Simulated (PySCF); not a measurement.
**C₅H₅NO (SMILES C#C/C=C\NC=O): density, localisation and related maps**

```yaml
atoms:
  - { symbol: C, position_ang: [2.5616, -0.1068, 1.2271] }
  - { symbol: C, position_ang: [1.8572, -0.4054, 0.2997] }
  - { symbol: C, position_ang: [1.0159, -0.7456, -0.7776] }
  - { symbol: C, position_ang: [-0.2704, -0.3842, -0.8436] }
  - { symbol: N, position_ang: [-0.9011, 0.3568, 0.1401] }
  - { symbol: C, position_ang: [-2.2066, 0.7246, 0.0751] }
  - { symbol: O, position_ang: [-2.9593, 0.4573, -0.8244] }
  - { symbol: H, position_ang: [3.1959, 0.1392, 2.0255] }
  - { symbol: H, position_ang: [1.4603, -1.3239, -1.5733] }
  - { symbol: H, position_ang: [-0.9114, -0.6470, -1.6711] }
  - { symbol: H, position_ang: [-0.3335, 0.6227, 0.9340] }
  - { symbol: H, position_ang: [-2.5074, 1.3116, 0.9622] }
```

Geometry: GFN2-xTB.

These are results of PBE0/pcSseg-1, SCF density, gas phase, non-relativistic in PySCF 2.14.0, not measurements.

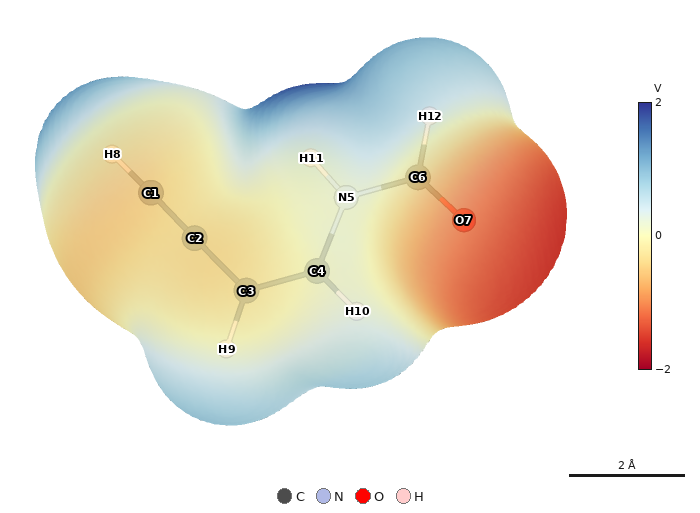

Figure 1. The electrostatic potential painted on the density surface at 0.001 e/bohr³, seen at a tilt; red is negative and blue positive.

Q: Where is the surface potential most negative and most positive?

A: The most negative region (about −1.6 V, or −37 kcal/mol for a unit charge) lies over O7, the most positive (about +1.9 V, or +44 kcal/mol for a unit charge) over H11. O7 is a likely acceptor of a hydrogen bond.

Q: What dipole moment does the calculation give?

A: Its dipole moment is 2.84 D.

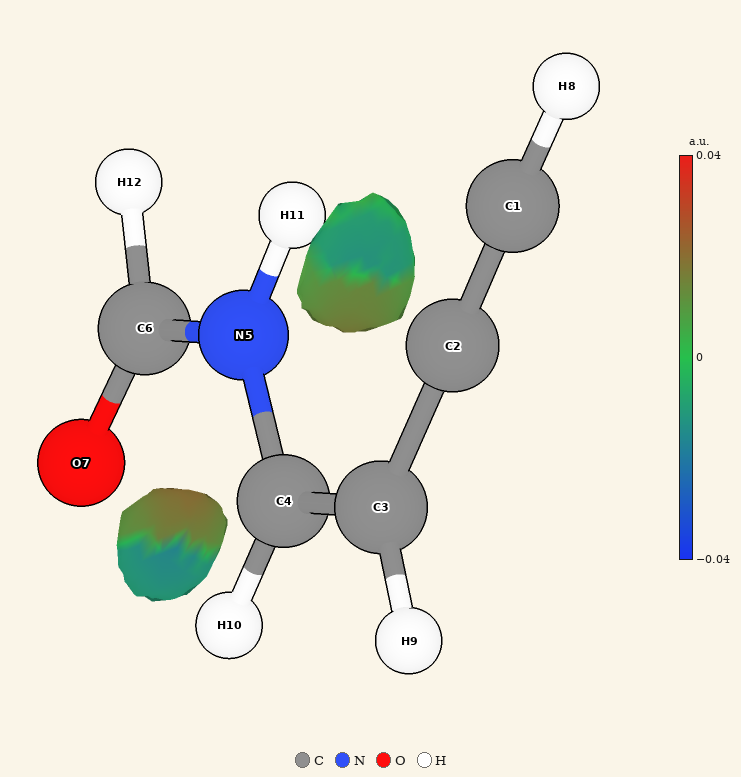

Figure 2. Non-covalent interaction (NCI) plot: the surface where the reduced density gradient is 0.6, for densities under 0.05 a.u., coloured by sign(λ₂)ρ; seen at an oblique angle.

Q: What holds or crowds the atoms apart from the covalent bonds?

A: Between H10 and C4 on one side and O7 and C6 on the other: a weak contact, attractive (blue-green) on one side and crowded (olive to red) on the other; between H11 and N5 on one side and C2 and C3 on the other: a weak contact, attractive (blue-green) on one side and crowded (olive to red) on the other.

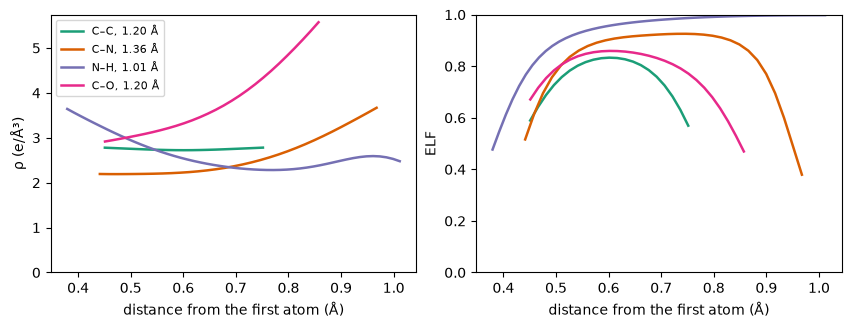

Figure 3. Electron density and electron localisation function along straight lines between neighbouring atoms. The curves leave out the atomic cores.

Q: What can be read from the curves?

A: C–C (1.20 Å): ρ at the midpoint is about 2.7 e/Å³; the ELF peaks at about 0.85 between the atoms; a multiple bond.
C–N (1.36 Å): ρ at the midpoint is about 2.3 e/Å³; the ELF peaks at about 0.95 between the atoms, as expected for localised, covalent bonding.
N–H (1.01 Å): the density is about 2.9 e/Å³ at the midpoint; the ELF climbs to about 1 towards the hydrogen, as it does in any bond to H; a covalent bond by its length.
C–O (1.20 Å): ρ at the midpoint is about 3.3 e/Å³; the ELF peaks at about 0.85 between the atoms: a short, multiple covalent bond.

Timing: the PBE0/pcSseg-1 NMR shielding run behind this (12 atoms in its input) took 50 s on one thread (processor not recorded).
